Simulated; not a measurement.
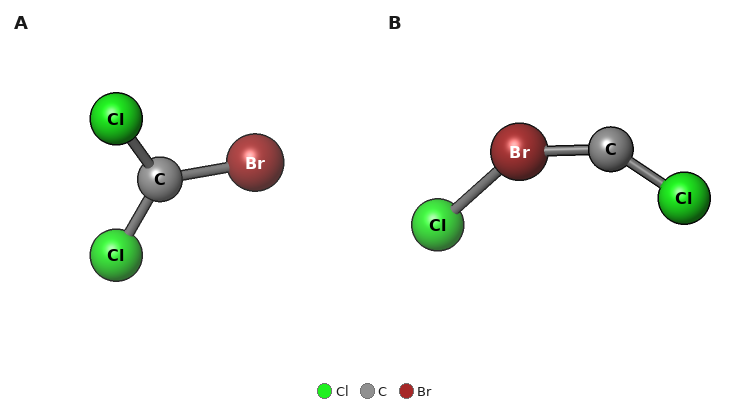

2 stationary structures of one formula. Charge +1, singlet. Geometries: PBE-D4/def2-SVP. Electronic energies: PBE-D4/def2-SVP, without zero-point energy. No frequency run is at hand to confirm each as a minimum.

Which structure is the most stable?

A is lowest (C2v); B lies 3.018 eV above it (Cs).

Cost: of two timed runs behind this (inputs of 4 atoms), the shorter needed 7 s of wall time and the longer 12 s, on 2 threads of Arm Neoverse V2. The hosts were shared, so the times are rough. The program was a development build.
